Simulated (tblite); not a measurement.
**C3H12FPSi3: frequency calculation**

System: C3H12FPSi3.
Method: GFN2-xTB harmonic vibrations, gas phase (tblite 0.8.0).

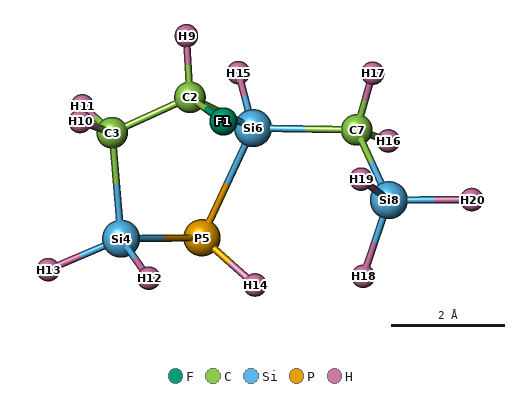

**Figure 1.** The structure as given in the input (ball-and-stick view, seen on its broad side; atoms are numbered from 1 in the order of the input). Bond lengths as drawn: C–C 1.52 Å, C–F 1.39 Å, C–H 1.09 to 1.10 Å, C–Si 1.90 to 1.94 Å, H–P 1.38 Å, H–Si 1.46 to 1.48 Å and P–Si 2.24 to 2.25 Å.

Results in brief

- outcome: converged
- total energy: −679.4634 eV
- zero-point energy: 83.1210 kcal/mol
- hardware: 1 CPU thread, shared host
- wall time: 2.1 s
- peak memory: 0.18 GiB

Input
```
{"job": {"kind": "ir", "xc": "GFN2-xTB", "basis": "xTB"}, "charge": 0, "multiplicity": 1}
F      0.462236     0.683126     1.648004
C      0.934573    -0.541634     1.176055
C      2.309751    -0.325406     0.573721
Si     2.159952     0.650195    -1.065707
P      0.575103    -0.545070    -2.111204
Si    -0.302538    -1.217910    -0.155198
C     -2.084872    -0.680972     0.214612
Si    -2.503295     1.180952     0.158143
H      0.984444    -1.182905     2.063732
H      2.954612     0.184749     1.289882
H      2.748477    -1.303985     0.374183
H      1.795192     2.044099    -0.803888
H      3.416269     0.578805    -1.815267
H     -0.291108     0.503404    -2.337627
H     -0.164442    -2.687681    -0.116903
H     -2.721818    -1.196904    -0.503175
H     -2.357404    -1.068416     1.195442
H     -2.056409     1.745499    -1.119982
H     -1.899346     1.894505     1.276044
H     -3.964525     1.296229     0.230062
```

The first line tells a small driver script what to run in tblite; the rest is the geometry in Å.

Launch command:
```bash
OMP_NUM_THREADS=1 python <driver script> task.json out
```

Output
```
mode    cm-1     km/mol
  1     -31.7      0.11
  2      19.1      1.23
  3     101.6      2.12
  4     109.6      1.50
  5     112.7      3.31
  6     139.0      2.55
  7     193.5      3.72
  8     215.2      1.53
  9     296.1      5.46
 10     340.2     22.05
 11     421.3     37.44
 12     443.5     52.92
 13     468.7     27.93
 14     495.3     18.79
 15     497.0     13.61
 16     528.6     18.07
 17     547.7      3.62
 18     575.0     51.14
 19     599.0     49.87
 20     613.9     92.38
 21     649.0     18.15
 22     654.7     28.99
 23     681.5     57.91
 24     719.6    227.22
 25     721.4    209.10
 26     735.4     55.11
 27     766.9    147.97
 28     778.0    207.42
 29     788.0    163.43
 30     797.9    259.29
 31     802.1    456.75
 32     831.2     42.45
 33     948.6     76.60
 34    1020.6      3.60
 35    1051.9     15.29
 36    1112.8      6.90
 37    1132.7     67.39
 38    1176.0      3.66
 39    1261.4     19.45
 40    1293.4      5.22
 41    1442.8      0.64
 42    1455.8      3.16
 43    2150.3    256.44
 44    2225.6    446.10
 45    2235.3    290.88
 46    2243.7    157.37
 47    2244.5    214.35
 48    2324.7    208.84
 49    2345.9    179.27
 50    2901.5     52.62
 51    2979.3     21.42
 52    2979.7     49.94
 53    2986.6      7.83
 54    2987.6     18.41
```

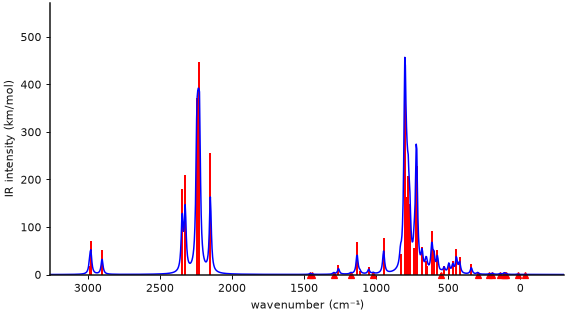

**Figure 2.** Harmonic infrared spectrum, unscaled: sticks (degenerate modes added up, dark ones marked on the axis) with a Lorentzian envelope of 16 cm⁻¹ full width, scaled to the tallest stick; imaginary modes are drawn at negative wavenumbers. 54 modes from 32i to 2988 cm⁻¹, 1 imaginary beyond 8i (32i cm⁻¹): not a clean minimum; so soft a mode can be a shallow saddle, an incomplete relaxation or noise of the force constants. The strongest line is at 802 cm⁻¹ (457 km/mol).

Hardware used: one thread of Arm Neoverse N1. The machine was shared with other jobs.
